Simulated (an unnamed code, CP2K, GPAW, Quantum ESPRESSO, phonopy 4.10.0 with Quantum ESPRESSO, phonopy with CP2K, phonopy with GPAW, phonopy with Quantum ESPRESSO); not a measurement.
## TlSbS3 (Pm-3m): modes at Γ in several programs

Aim: the zone-centre modes of TlSbS3 (Pm-3m) from the forces on displaced atoms, in more than one program.

Method: DFT PBE, plane waves, GBRV ultrasoft pseudopotentials (first level), in Quantum ESPRESSO 7.5.

The structure was built from a prototype and need not be the compound's stable phase.

### 1. Set-up

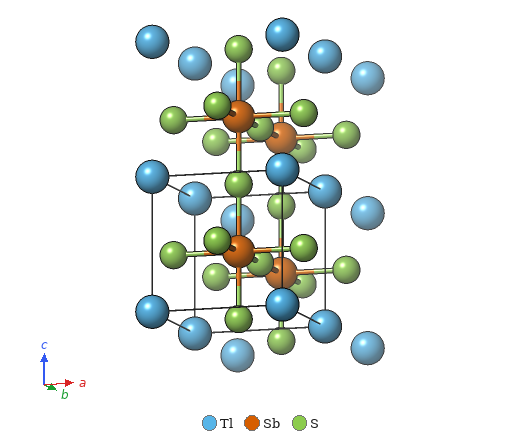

The cell as given, from a free direction (thallium blue, antimony orange, sulfur green). 1×2×2 cells are drawn. Some periodic images of atoms are drawn too.

### 2. A probe with smearing

A cheap run with smearing and empty bands tells whether the crystal has a gap, which sets the smearing width and the k meshes later on.

This step: DFT PBE, scalar-relativistic, plane waves, PAW; PAW set soft_1 (unnamed code).

input.yaml

```yaml
crystal:
  lattice:
    - [4.7824, 0.0, 0.0]
    - [0.0, 4.7824, 0.0]
    - [0.0, 0.0, 4.7824]
  atoms:
    - { symbol: Tl, position: [0.0, 0.0, 0.0] }
    - { symbol: Sb, position: [0.5, 0.5, 0.5] }
    - { symbol: S, position: [0.5, 0.5, 0.0] }
    - { symbol: S, position: [0.5, 0.0, 0.5] }
    - { symbol: S, position: [0.0, 0.5, 0.5] }
kpoints:
  mp_grid: { grid: [4, 4, 4] }
hamiltonian:
  xc: pbe
  pseudopotentials: { kind: paw, paw: { folder: soft_1 } }
scf:
  occupations: { method: gaussian, width: 0.1 }
output:
  forces: true
  stress: true
  eigenvalues: true
```

Launch:

```bash
$ dft run input.yaml --threads 4 --pin off --max-ram 9216MiB --backend cpu --events-out ev --progress --plain --runs-dir out
```

Numbers of over 12 decimals in the logs are rounded to 6 here.

The log of the run:

```text
Engine: dft, aarch64-unknown-linux-gnu
Pseudopotentials: kind: paw
Pseudopotential: Tl, paw, valence charge 13, recommended cutoff 420 eV (normal), soft_1/Tl.paw
Pseudopotential: Sb, paw, valence charge 15, recommended cutoff 420 eV (normal), soft_1/Sb.paw
Pseudopotential: S, paw, valence charge 6, recommended cutoff 420 eV (normal), soft_1/S.paw
Functional definition: PBE
  parameter kappa = 0.804
  parameter beta = 0.066725
  exchange = pbe_x(kappa = kappa, mu = beta*pi^2/3)
  correlation = pbe_c(beta = beta)
Crystal: 5 atoms, lattice volume = 109.380 Å³
Basis set: ecut = 420 eV, 2103 PW (Γ), exchange–correlation on 64×64×64 points (8 copies of the dense FFT grid, shifted against one another)
Bands: 28, of which v1, the nominal top of the filled ones, is band 23 counted from 1 (22 counted from 0)
Symmetry: 48 space group operations
Space group: Pm-3m (ITA 221), of the structure as read, at distance tolerance 4.8e-5 Å
[...]
--- Forces (eV/Å), atoms counted from 1 ---
  atom   1  Tl    -0.00000000     0.00000000     0.00000000
  atom   2  Sb     0.00000000    -0.00000000     0.00000000
  atom   3  S      0.00000000    -0.00000000     0.00000000
  atom   4  S     -0.00000000    -0.00000000     0.00000000
  atom   5  S      0.00000000    -0.00000000    -0.00000000
  max |Σ_I F_I| component: 6.05e-29 eV/Å
--- Stress (GPa, compression-positive) ---
       13.056885       0.000000       0.000000
        0.000000      13.056885       0.000000
        0.000000       0.000000      13.056885
  P = ⅓ Tr σ = 13.0569 GPa (130.569 kbar)
--- Band table (eV; the first three rows and the last of 10) ---
  k-point 0: bands = [... 19 lower, 7.0600, 7.0600, 7.2630, 7.2630, 7.2630, 13.6334, 13.6334, 13.6334, ... 1 higher]
  k-point 1: bands = [... 19 lower, 6.6545, 7.0833, 7.2970, 7.2970, 8.4350, 12.5889, 13.6641, 13.6641, ... 1 higher]
  k-point 2: bands = [... 19 lower, 6.9208, 7.4186, 7.4186, 7.4789, 8.9855, 11.8410, 12.1328, 13.3329, ... 1 higher]
  k-point 9: bands = [... 19 lower, 6.7061, 8.7044, 8.7044, 8.7044, 10.0710, 10.0710, 10.0710, 13.6793, ... 1 higher]
[key lines of the parts left out:]
SCF converged after 8 iterations
Free energy (F): -20635.908500 eV
Fermi energy:    8.435017 eV
```

The job ended after 0.79 s (4 threads of Arm Neoverse V1, shared host; peak memory 0.37 GiB).

Worked out from the results:

- pressure: 13.06 GPa
- volume per atom: 21.88 Å³
- gap on the k-mesh: 0 eV

No gap opens on this mesh, so smearing is kept; the start stands at 13 GPa.

### 3. The level's own cell, Quantum ESPRESSO PBE

A level has its own equilibrium cell, which is sought here; levels that aren't relaxed below take the first one's cell. Plane waves with GBRV ultrasoft potentials: the basis doesn't move with the atoms and converges with the cutoff.

This step: DFT PBE, plane waves, GBRV ultrasoft pseudopotentials (Quantum ESPRESSO 7.5).

relax.py

```python
import os
import numpy as np
from ase.io import read, write
from ase.calculators.espresso import Espresso, EspressoProfile
from ase.constraints import FixSymmetry
from ase.optimize import BFGS
from ase.filters import FrechetCellFilter

def calculator(label):
    return Espresso(profile=EspressoProfile(command='mpirun -n 4 pw.x -nk 4', pseudo_dir=os.path.abspath('pseudo')), directory=label,
                    pseudopotentials={'Tl': 'Tl.upf', 'Sb': 'Sb.upf', 'S': 'S.upf'}, kpts=(8, 8, 8),
                    input_data=dict(ecutwfc=54.0, ecutrho=324.0, occupations='smearing', smearing='fd', degauss=0.00735, conv_thr=1e-10,
                                    mixing_beta=0.7, electron_maxstep=200, tprnfor=True, tstress=True, disk_io='none'))

atoms = read('POSCAR')
atoms.set_constraint(FixSymmetry(atoms, symprec=1e-3))
atoms.calc = calculator('relax')
opt = BFGS(FrechetCellFilter(atoms), trajectory='relax.traj')
if not opt.run(fmax=0.002, steps=80):
    raise RuntimeError('relaxation not converged')
print('cell', atoms.cell.cellpar().round(4), 'volume per atom', round(atoms.get_volume() / len(atoms), 4))
```

POSCAR

```
Tl Sb S 
 1.0000000000000000
     4.7824000000000000    0.0000000000000000    0.0000000000000000
     0.0000000000000000    4.7824000000000000    0.0000000000000000
     0.0000000000000000    0.0000000000000000    4.7824000000000000
 Tl  Sb  S  
   1   1   3
Direct
  0.0000000000000000  0.0000000000000000  0.0000000000000000
  0.5000000000000000  0.5000000000000000  0.5000000000000000
  0.5000000000000000  0.5000000000000000  0.0000000000000000
  0.5000000000000000  0.0000000000000000  0.5000000000000000
  0.0000000000000000  0.5000000000000000  0.5000000000000000
```

Launch:

```bash
$ python relax.py
```

The log of the run:

```text
[clock times left out]
Step          Energy          fmax
BFGS:    0    -5471.117983        1.822046
BFGS:    1    -5471.254167        1.641872
BFGS:    2    -5471.876702        0.467741
BFGS:    3    -5471.946490        0.097748
BFGS:    4    -5471.950759        0.008235
BFGS:    5    -5471.950882        0.000245
cell [ 5.1073  5.1073  5.1073 90.     90.     90.    ] volume per atom 26.645
```

Relaxation path:

| step | energy less that of the first step (eV) | volume (Å³) |
| --- | --- | --- |
| 1 | 0.0000 | 109.38 |
| 2 | -0.1362 | 111.10 |
| 3 | -0.7587 | 125.27 |
| 4 | -0.8285 | 131.40 |
| 5 | -0.8328 | 133.07 |
| 6 | -0.8329 | 133.23 |

```csv
"conventional cell, symmetrised",before,after,change
a (Å),4.782,5.107,+6.8 %
b (Å),4.782,5.107,+6.8 %
c (Å),4.782,5.107,+6.8 %
volume (Å³/atom),21.88,26.65,+21.8 %
```

The relaxed structure:

```
Tl Sb S
1.0
     5.10735    0.00000    0.00000
     0.00000    5.10735    0.00000
     0.00000    0.00000    5.10735
Tl Sb S
1 1 3
Direct
  0.00000 0.00000 0.00000
  0.50000 0.50000 0.50000
  0.50000 0.50000 0.00000
  0.50000 0.00000 0.50000
  0.00000 0.50000 0.50000
```

Worked out from the results:

| Quantity | Value |
| --- | --- |
| volume per atom | 26.65 Å³ |

The cutoff is raised for this step, since the stress converges more slowly than the forces and a low one would shrink the cell.

### 4. Forces on displaced atoms, Quantum ESPRESSO PBE (own cell)

At the zone centre all cells move alike, so single atoms of the unit cell are moved, by 0.01 Å along the few directions that symmetry leaves unlike.

forces.py

```python
import os
import numpy as np
from ase.io import read, write
from ase.calculators.espresso import Espresso, EspressoProfile
from glob import glob

def calculator(label):
    return Espresso(profile=EspressoProfile(command='mpirun -n 4 pw.x -nk 4', pseudo_dir=os.path.abspath('pseudo')), directory=label,
                    pseudopotentials={'Tl': 'Tl.upf', 'Sb': 'Sb.upf', 'S': 'S.upf'}, kpts=(8, 8, 8),
                    input_data=dict(ecutwfc=40.0, ecutrho=240.0, occupations='smearing', smearing='fd', degauss=0.00735, conv_thr=1e-10,
                                    mixing_beta=0.7, electron_maxstep=200, tprnfor=True, tstress=False, disk_io='none'))

forces = []
for name in sorted(glob('POSCAR-*')):
    atoms = read(name, format='vasp')
    atoms.calc = calculator(name.replace('POSCAR', 'disp'))
    forces.append(atoms.get_forces())
    print(name, 'energy', round(atoms.get_potential_energy(), 6), 'eV  largest force', round(float(abs(forces[-1]).max()), 5), 'eV/A', flush=True)
np.save('forces.npy', np.array(forces))
```

POSCAR

```
Tl Sb S 
 1.0000000000000000
     5.1073482999999973    0.0000000000000000    0.0000000000000000
     0.0000000000000000    5.1073482999999973    0.0000000000000000
     0.0000000000000000    0.0000000000000000    5.1073482999999973
 Tl  Sb  S  
   1   1   3
Direct
  0.0000000000000000  0.0000000000000000  0.0000000000000000
  0.5000000000000000  0.5000000000000000  0.5000000000000000
  0.5000000000000000  0.5000000000000000  0.0000000000000000
  0.5000000000000000  0.0000000000000000  0.5000000000000000
  0.0000000000000000  0.5000000000000000  0.5000000000000000
```

displace.py

```python
import phonopy
from phonopy.interface.calculator import read_crystal_structure, write_supercells_with_displacements

cell, info = read_crystal_structure('POSCAR', interface_mode='vasp')
ph = phonopy.Phonopy(cell, supercell_matrix=[1, 1, 1], primitive_matrix='P')
ph.generate_displacements(distance=0.01)
write_supercells_with_displacements('vasp', ph.supercell, ph.supercells_with_displacements)
ph.save('phonopy_disp.yaml')
print(len(ph.supercells_with_displacements), 'displaced supercells of', len(ph.supercell), 'atoms')
```

Launch:

```bash
$ python displace.py
$ python forces.py
```

The log of the run:

```text
POSCAR-001 energy -5471.903545 eV  largest force 0.00305 eV/A
POSCAR-002 energy -5471.903506 eV  largest force 0.02206 eV/A
POSCAR-003 energy -5471.903471 eV  largest force 0.02149 eV/A
```

The largest force components lie between 0.0031 and 0.022 eV/Å; forces this small want a tight SCF. The forces are taken at 40 Ry, well under the cutoff of the relaxation, so they carry a larger basis error.

### 5. Force constants by phonopy, Quantum ESPRESSO PBE (own cell)

Forces over shifts give the constants, symmetry fills in the rest, and the drift of the forces is removed so that the acoustic modes vanish at Γ.

phonons.py

```python
import numpy as np
import phonopy

ph = phonopy.load('phonopy_disp.yaml', produce_fc=False, is_nac=False)
f = np.load('forces.npy')
ph.forces = f - f.mean(axis=1, keepdims=True)
ph.produce_force_constants()
ph.symmetrize_force_constants()
ph.run_qpoints([[0, 0, 0]])
print('THz', np.round(ph.qpoints.frequencies[0], 3))
ph.set_irreps([0, 0, 0], degeneracy_tolerance=0.05)
ph.show_irreps()
```

Launch:

```bash
$ python phonons.py
```

The log of the run:

```text
THz [-3.092 -3.092 -3.092 -2.396 -2.396 -2.396 -0.622 -0.622 -0.622 -0.
  0.     0.     5.197  5.197  5.197]

-------------------------------
  Irreducible representations
-------------------------------
q-point: [0. 0. 0.]
Point group: m-3m
Point group at q-point: m-3m

Original rotation matrices:

     1         2         3         4         5         6
 --------  --------  --------  --------  --------  --------
  1  0  0  -1  0  0   0 -1  0   0  1  0  -1  0  0   1  0  0
  0  1  0   0 -1  0   1  0  0  -1  0  0   0 -1  0   0  1  0
  0  0  1   0  0 -1   0  0  1   0  0 -1   0  0  1   0  0 -1

     7         8         9        10        11        12
 --------  --------  --------  --------  --------  --------
  0  1  0   0 -1  0   1  0  0  -1  0  0   0 -1  0   0  1  0
 -1  0  0   1  0  0   0 -1  0   0  1  0  -1  0  0   1  0  0
  0  0  1   0  0 -1   0  0 -1   0  0  1   0  0 -1   0  0  1

    13        14        15        16        17        18
 --------  --------  --------  --------  --------  --------
 -1  0  0   1  0  0   0  1  0   0 -1  0   0  0  1   0  0 -1
  0  1  0   0 -1  0   1  0  0  -1  0  0   1  0  0  -1  0  0
  0  0 -1   0  0  1   0  0 -1   0  0  1   0  1  0   0 -1  0

    19        20        21        22        23        24
 --------  --------  --------  --------  --------  --------
  0  0  1   0  0 -1   0  0  1   0  0 -1   0  0  1   0  0 -1
  0 -1  0   0  1  0  -1  0  0   1  0  0   0  1  0   0 -1  0
  1  0  0  -1  0  0   0 -1  0   0  1  0  -1  0  0   1  0  0

    25        26        27        28        29        30
 --------  --------  --------  --------  --------  --------
  0  0 -1   0  0  1   0  0 -1   0  0  1   0  0 -1   0  0  1
  1  0  0  -1  0  0   0 -1  0   0  1  0  -1  0  0   1  0  0
  0 -1  0   0  1  0  -1  0  0   1  0  0   0  1  0   0 -1  0

    31        32        33        34        35        36
 --------  --------  --------  --------  --------  --------
  0  0 -1   0  0  1   0  1  0   0 -1  0   1  0  0  -1  0  0
[...]
37        38        39        40        41        42
 --------  --------  --------  --------  --------  --------
[...]
43        44        45        46        47        48
 --------  --------  --------  --------  --------  --------
[...]
Transformation matrix:

 1.000  0.000  0.000
 0.000  1.000  0.000
 0.000  0.000  1.000

Rotation matrices after transformation matrix:

     E         i        C4        S4       C4^2       sgh
 --------  --------  --------  --------  --------  --------
[...]
C4        S4       C4^2       sgh       C2        sgd
 --------  --------  --------  --------  --------  --------
[...]
C4^2       sgh       C2        sgd       C3        S6
 --------  --------  --------  --------  --------  --------
[...]
C2        sgd       C3        S6        C4        S4
 --------  --------  --------  --------  --------  --------
[...]
C3        S6        C2        sgd       C3        S6
 --------  --------  --------  --------  --------  --------
[...]
C4        S4        C3        S6        C4        S4
 --------  --------  --------  --------  --------  --------
[...]
0  1  0   0 -1  0   0  0  1   0  0 -1   0  0  1   0  0 -1
  1  0  0  -1  0  0   1  0  0  -1  0  0   0 -1  0   0  1  0

    C3        S6        C2        sgd       C3        S6
 --------  --------  --------  --------  --------  --------
  0 -1  0   0  1  0  -1  0  0   1  0  0   0 -1  0   0  1  0
  0  0  1   0  0 -1   0  0  1   0  0 -1   0  0 -1   0  0  1
 -1  0  0   1  0  0   0  1  0   0 -1  0   1  0  0  -1  0  0

    C2        sgd       C3        S6        C4        S4
 --------  --------  --------  --------  --------  --------
 -1  0  0   1  0  0   0  1  0   0 -1  0   1  0  0  -1  0  0
  0  0 -1   0  0  1   0  0 -1   0  0  1   0  0 -1   0  0  1
  0 -1  0   0  1  0  -1  0  0   1  0  0   0  1  0   0 -1  0

Character table:

  1 (  -3.092): T1u
    ( 3,   0.0) ( 3, 180.0) ( 1,   0.0) ( 1, 180.0) ( 1, 180.0) ( 1,   0.0)
    ( 1,   0.0) ( 1, 180.0) ( 1, 180.0) ( 1,   0.0) ( 1, 180.0) ( 1,   0.0)
    ( 1, 180.0) ( 1,   0.0) ( 1, 180.0) ( 1,   0.0) ( 0,   0.0) ( 0,   0.0)
    ( 1, 180.0) ( 1,   0.0) ( 0,   0.0) ( 0,   0.0) ( 1,   0.0) ( 1, 180.0)
    ( 0,   0.0) ( 0,   0.0) ( 1, 180.0) ( 1,   0.0) ( 0,   0.0) ( 0,   0.0)
    ( 1,   0.0) ( 1, 180.0) ( 0,   0.0) ( 0,   0.0) ( 1,   0.0) ( 1, 180.0)
    ( 0,   0.0) ( 0,   0.0) ( 1, 180.0) ( 1,   0.0) ( 0,   0.0) ( 0,   0.0)
    ( 1, 180.0) ( 1,   0.0) ( 0,   0.0) ( 0,   0.0) ( 1,   0.0) ( 1, 180.0)

  4 (  -2.396): T2u
    ( 3,   0.0) ( 3, 180.0) ( 1, 180.0) ( 1,   0.0) ( 1, 180.0) ( 1,   0.0)
    ( 1, 180.0) ( 1,   0.0) ( 1, 180.0) ( 1,   0.0) ( 1,   0.0) ( 1, 180.0)
    ( 1, 180.0) ( 1,   0.0) ( 1,   0.0) ( 1, 180.0) ( 0,   0.0) ( 0,   0.0)
    ( 1,   0.0) ( 1, 180.0) ( 0,   0.0) ( 0,   0.0) ( 1, 180.0) ( 1,   0.0)
    ( 0,   0.0) ( 0,   0.0) ( 1,   0.0) ( 1, 180.0) ( 0,   0.0) ( 0,   0.0)
    ( 1, 180.0) ( 1,   0.0) ( 0,   0.0) ( 0,   0.0) ( 1, 180.0) ( 1,   0.0)
    ( 0,   0.0) ( 0,   0.0) ( 1,   0.0) ( 1, 180.0) ( 0,   0.0) ( 0,   0.0)
    ( 1,   0.0) ( 1, 180.0) ( 0,   0.0) ( 0,   0.0) ( 1, 180.0) ( 1,   0.0)

  7 (  -0.622): T1u
[...]
10 (  -0.000): T1u
[...]
13 (   5.197): T1u
    ( 3,   0.0) ( 3, 180.0) ( 1,   0.0) ( 1, 180.0) ( 1, 180.0) ( 1,   0.0)
    ( 1,   0.0) ( 1, 180.0) ( 1, 180.0) ( 1,   0.0) ( 1, 180.0) ( 1,   0.0)
    ( 1, 180.0) ( 1,   0.0) ( 1, 180.0) ( 1,   0.0) ( 0,   0.0) ( 0,   0.0)
    ( 1, 180.0) ( 1,   0.0) ( 0,   0.0) ( 0,   0.0) ( 1,   0.0) ( 1, 180.0)
    ( 0,   0.0) ( 0,   0.0) ( 1, 180.0) ( 1,   0.0) ( 0,   0.0) ( 0,   0.0)
    ( 1,   0.0) ( 1, 180.0) ( 0,   0.0) ( 0,   0.0) ( 1,   0.0) ( 1, 180.0)
    ( 0,   0.0) ( 0,   0.0) ( 1, 180.0) ( 1,   0.0) ( 0,   0.0) ( 0,   0.0)
    ( 1, 180.0) ( 1,   0.0) ( 0,   0.0) ( 0,   0.0) ( 1,   0.0) ( 1, 180.0)
```

Worked out from the results:

* highest optical zone-centre mode (no LO-TO term): 173.4 cm⁻¹
* lowest optical zone-centre mode: -103.1 cm⁻¹

No LO-TO term; unit eigenvectors of the mass-weighted matrix. Modes at Γ, with each element's share of the kinetic energy (negative means imaginary):

| mode | frequency (cm⁻¹) | symmetry | Tl % | Sb % | S % |
| --- | --- | --- | --- | --- | --- |
| 1 | -103.1 | T1u | 1 | 22 | 76 |
| 2 | -103.1 | T1u | 1 | 22 | 76 |
| 3 | -103.1 | T1u | 1 | 22 | 76 |
| 4 | -79.9 | T2u | 0 | 0 | 100 |
| 5 | -79.9 | T2u | 0 | 0 | 100 |
| 6 | -79.9 | T2u | 0 | 0 | 100 |
| 7 | -20.8 | T1u | 50 | 37 | 13 |
| 8 | -20.8 | T1u | 50 | 37 | 13 |
| 9 | -20.8 | T1u | 50 | 37 | 13 |
| 10 | 0.0 | T1u | 48 | 29 | 23 |
| 11 | 0.0 | T1u | 48 | 29 | 23 |
| 12 | 0.0 | T1u | 48 | 29 | 23 |
| 13 | 173.4 | T1u | 0 | 12 | 88 |
| 14 | 173.4 | T1u | 0 | 12 | 88 |
| 15 | 173.4 | T1u | 0 | 12 | 88 |

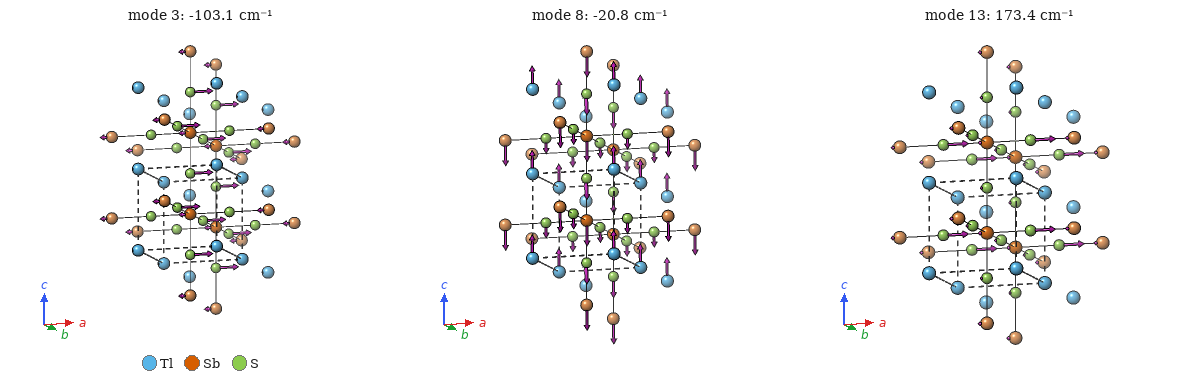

Displacement patterns of modes 3, 8 and 13 at Γ; arrows are exaggerated. 1×2×2 cells are drawn. Some periodic images of atoms are drawn too.

The lowest optical mode at Γ is imaginary, 103i cm⁻¹.

### 6. Relaxing the cell, GPAW PBE

A level has its own equilibrium cell, which is sought here; levels that aren't relaxed below take the first one's cell. Plane waves don't move with the atoms and converge with the cutoff; the PAW setups add fixed atomic parts.

This step: DFT PBE, scalar-relativistic, plane waves, GPAW PAW setups (GPAW 26.7.0).

relax.py

```python
import os
import numpy as np
from ase.io import read, write
from gpaw import GPAW, PW, FermiDirac
from ase.constraints import FixSymmetry
from ase.optimize import BFGS
from ase.filters import FrechetCellFilter

def calculator(label):
    return GPAW(mode=PW(650), xc='PBE', kpts={'size': (8, 8, 8), 'gamma': True}, occupations=FermiDirac(0.1),
                convergence={'forces': 1e-4, 'density': 1e-7}, maxiter=200, txt=label + '.txt')

atoms = read('POSCAR')
atoms.set_constraint(FixSymmetry(atoms, symprec=1e-3))
atoms.calc = calculator('relax')
opt = BFGS(FrechetCellFilter(atoms), trajectory='relax.traj')
if not opt.run(fmax=0.002, steps=80):
    raise RuntimeError('relaxation not converged')
print('cell', atoms.cell.cellpar().round(4), 'volume per atom', round(atoms.get_volume() / len(atoms), 4))
```

POSCAR is that of step 4.

Launch:

```bash
$ mpirun -n 4 gpaw python relax.py
```

The log of the run:

```text
[clock times left out]
Step          Energy          fmax
BFGS:    0      -18.812773        0.045656
BFGS:    1      -18.812836        0.043001
BFGS:    2      -18.813400        0.000500
cell [ 5.0959  5.0959  5.0959 90.     90.     90.    ] volume per atom 26.4663
cell [ 5.0959  5.0959  5.0959 90.     90.     90.    ] volume per atom 26.4663
cell [ 5.0959  5.0959  5.0959 90.     90.     90.    ] volume per atom 26.4663
cell [ 5.0959  5.0959  5.0959 90.     90.     90.    ] volume per atom 26.4663
```

The steps of the relaxation:

| step | energy less that of the first step (eV) | volume (Å³) |
| --- | --- | --- |
| 1 | 0.0000 | 133.23 |
| 2 | -0.0001 | 133.17 |
| 3 | -0.0006 | 132.33 |

| conventional cell, symmetrised | before | after | change |
| --- | --- | --- | --- |
| a (Å) | 5.107 | 5.096 | -0.2 % |
| b (Å) | 5.107 | 5.096 | -0.2 % |
| c (Å) | 5.107 | 5.096 | -0.2 % |
| volume (Å³/atom) | 26.65 | 26.47 | -0.7 % |

Final coordinates:

```
Tl Sb S
1.0
     5.09590    0.00000    0.00000
     0.00000    5.09590    0.00000
     0.00000    0.00000    5.09590
Tl Sb S
1 1 3
Cartesian
  0.0000 0.0000 0.0000
  2.5480 2.5480 2.5480
  2.5480 2.5480 0.0000
  2.5480 0.0000 2.5480
  0.0000 2.5480 2.5480
```

Numbers from this step:

```yaml
volume_per_atom: 26.47 Å³
```

Its volume is 0.7 % below that of the first level. The cutoff is raised for this step, since the stress converges more slowly than the forces and a low one would shrink the cell.

[end of part 1 of 3]

[Host names and launcher messages were left out of these logs when they were recorded.]

[Logs are printed without paths, hosts, clocks, repeated set-up lines and the standing remarks that a program may print on its own settings, such as how far it seeks lower states.]

[Hosts, paths, dates, database ids (printed as entryN), source tags and the programs' standing remarks are cut or masked in the printed files.]
